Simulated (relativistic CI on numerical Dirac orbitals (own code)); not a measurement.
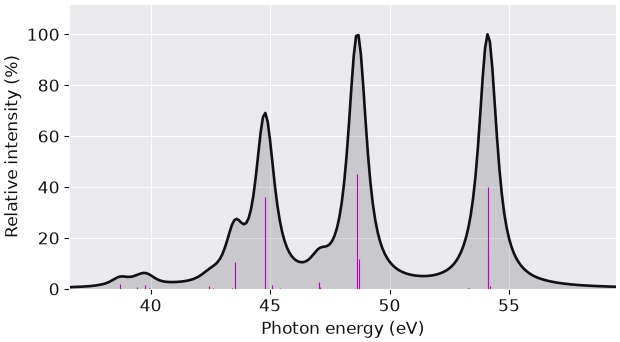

Computed core-level spectrum (absorption) of an ion of charge +2 in no crystal field (free ion). Sticks are the strongest transitions, on a scale of their own. Multiplet model: relativistic Dirac–Coulomb–Breit theory, one configuration a step, Slater integrals scaled by 0.9, 10 K, Voigt broadening (Lorentzian 0.8 eV, Gaussian 0.3 eV full widths), computed with a radial Dirac CI code.

**Which element and which edge or line is it?**

M₂,₃ X-ray absorption of V III (V²⁺), initial configuration [Ar] 3d³. The main maxima lie at 43.6 eV (27), 44.8 eV (69), 48.7 eV (100) and 54.1 eV (100), heights in % of the largest; the centroid is at 48.9 eV. The ground state has S = 1.50.

Caveat: free-ion energies, so absolute edge positions are off by a few eV from solids; core and valence shell share one n, so the strongest features autoionise and are far broader and can lie several eV off in experiment.
